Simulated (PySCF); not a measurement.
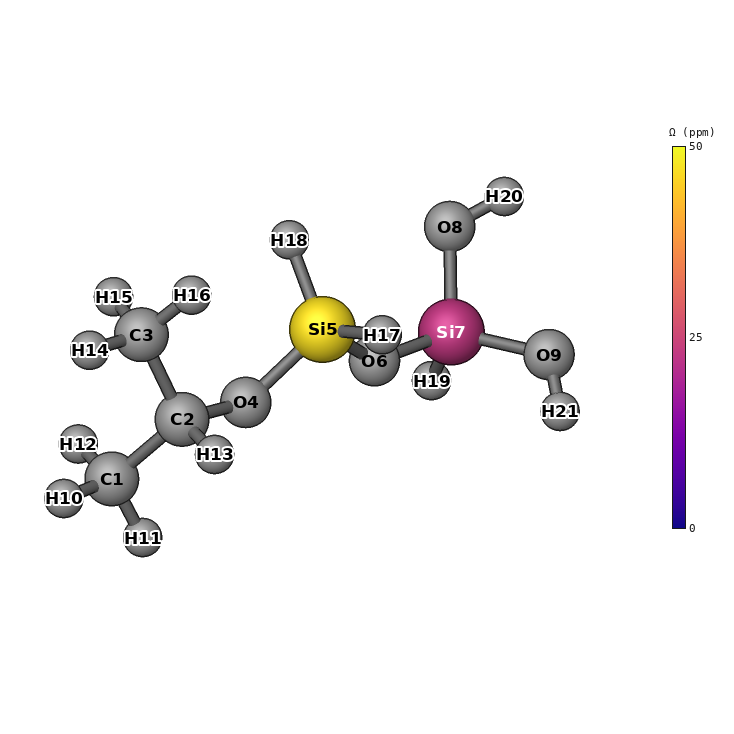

The Si atoms are coloured by the span of their shielding tensor. Computed geometry: GFN2-xTB optimisation. No frequency run is at hand to confirm it as a minimum. Level of theory: GIAO PBE0/pcSseg-1 NMR shielding, non-relativistic, gas phase (PySCF 2.14.0). Principal shieldings σ11 ≤ σ22 ≤ σ33, span Ω = σ33 − σ11, skew κ = 3(σiso − σ22)/Ω.

### Which Si atom has the most anisotropic shielding?

Si5, with a span of 47 ppm.

Give the shielding tensors of the Si atoms.

| atom | σ11 | σ22 | σ33 | σiso | Ω | κ |
| --- | --- | --- | --- | --- | --- | --- |
| Si5 | 378.7 | 384.4 | 425.7 | 396.3 | 47.0 | 0.76 |
| Si7 | 401.8 | 408.7 | 424.7 | 411.7 | 22.9 | 0.39 |

Shieldings and span in ppm.

The geometry is semi-empirical. Around Si such bond lengths and angles can be off by a tenth of an ångström or more and by several degrees, and values that hang on the shape move with them.

Cost: the PBE0/pcSseg-1 NMR shielding run behind this (21 atoms in its input) took 1.9 min of wall time on one thread of Arm Neoverse N1, with a peak memory of 1.1 GiB. The host was shared with other jobs, which can slow a run.
